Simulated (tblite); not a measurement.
**Frequency calculation, with input and output: C8H17P**

C8H17P, SMILES C=CP(CCC)C(C)C, computed with GFN2-xTB harmonic vibrations, gas phase (tblite 0.8.0).

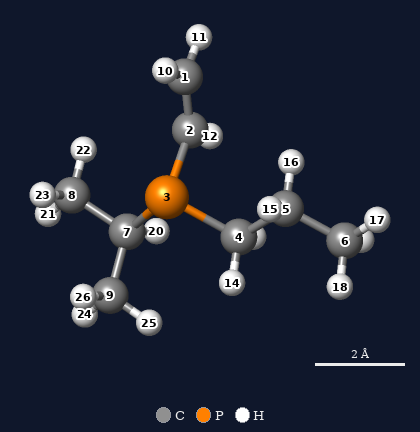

Fig. 1: The structure (ball-and-stick view, seen at a tilt; atoms are numbered from 1 in the order of the input). Bond lengths as drawn: C–C 1.32 to 1.53 Å, C–H 1.08 to 1.10 Å and C–P 1.83 to 1.88 Å.

**Input**
```
{"job": {"kind": "ir", "xc": "GFN2-xTB", "basis": "xTB"}, "charge": 0, "multiplicity": 1}
C     -0.362697     2.888973    -0.638213
C     -0.344526     1.571654    -0.749136
P     -0.406785     0.456373     0.696283
C      1.112744    -0.531534     0.251662
C      2.369692     0.313159     0.431280
C      3.630935    -0.473154     0.096475
C     -1.711918    -0.714808     0.013014
C     -3.041217     0.028990    -0.063958
C     -1.841296    -1.944479     0.904811
H     -0.427816     3.368142     0.324989
H     -0.312598     3.543068    -1.495618
H     -0.276221     1.095173    -1.723459
H      1.035050    -0.890096    -0.780038
H      1.159365    -1.398437     0.915731
H      2.419238     0.663736     1.464973
H      2.306872     1.196001    -0.210327
H      4.514582     0.145756     0.233172
H      3.719365    -1.345643     0.740568
H      3.607088    -0.812107    -0.937381
H     -1.410284    -1.025666    -0.996043
H     -3.819240    -0.618976    -0.465406
H     -2.958351     0.907869    -0.701386
H     -3.345189     0.356652     0.928659
H     -2.639106    -2.591416     0.541864
H     -0.918475    -2.520248     0.922191
H     -2.080257    -1.646367     1.924155
```

The first line tells a small driver script what to run in tblite; the rest is the geometry in Å.

Run as:
```bash
OMP_NUM_THREADS=1 python <driver script> task.json out
```

**The program's output**
```
mode    cm-1     km/mol
  1      42.8      0.02
  2      48.0      0.04
  3      68.4      0.11
  4      75.8      0.12
  5      98.3      0.19
  6     162.7      0.16
  7     193.1      0.02
  8     206.0      0.17
  9     228.0      0.03
 10     238.1      0.10
 11     253.3      0.14
 12     275.7      0.06
 13     307.8      0.74
 14     346.4      0.09
 15     370.4      0.84
 16     425.3      1.61
 17     548.4      3.91
 18     668.5     26.31
 19     697.9      6.42
 20     748.3     29.31
 21     763.5     20.72
 22     854.2      1.53
 23     903.8     10.50
 24     931.6      8.18
 25     936.3      1.87
 26     946.9      2.84
 27     981.3      0.04
 28     994.4      0.70
 29    1005.4     17.02
 30    1016.8      7.09
 31    1046.2      4.05
 32    1082.3      2.59
 33    1111.8      8.37
 34    1132.9      0.93
 35    1168.7      6.45
 36    1212.0      3.73
 37    1220.0      1.01
 38    1229.8     17.38
 39    1245.7     14.05
 40    1272.5      0.69
 41    1290.7      0.77
 42    1339.9      0.75
 43    1398.6      0.07
 44    1405.8      3.14
 45    1415.0      0.97
 46    1418.1      2.07
 47    1446.4      0.70
 48    1492.2      0.28
 49    1493.5      1.46
 50    1495.8      0.16
 51    1501.7      2.23
 52    1504.1      4.02
 53    1504.5      2.29
 54    1505.7      1.79
 55    1665.6      0.05
 56    2875.0     31.02
 57    2916.1     22.75
 58    2951.3      7.17
 59    2961.5     45.97
 60    2976.7     15.11
 61    2979.2     39.19
 62    3005.6      1.64
 63    3010.0    102.95
 64    3016.8     20.67
 65    3022.8     23.99
 66    3026.4     19.83
 67    3026.8     65.87
 68    3030.6     35.28
 69    3031.8     33.77
 70    3037.6     35.40
 71    3075.2     36.74
 72    3109.6     29.26
```

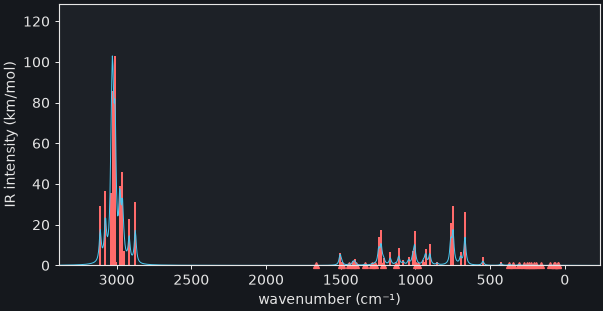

Fig. 2: Harmonic infrared spectrum, unscaled: sticks (degenerate modes added up, dark ones marked on the axis) with a Lorentzian envelope of 16 cm⁻¹ full width, scaled to the tallest stick. 72 modes from 43 to 3110 cm⁻¹, none imaginary. The strongest line is at 3010 cm⁻¹ (103 km/mol).

**Key numbers**

| quantity | value |
| --- | --- |
| outcome | converged |
| total energy | −769.5091 eV |
| zero-point energy | 142.9420 kcal/mol |
| hardware | 1 CPU thread, shared host |
| peak memory | 0.18 GiB |
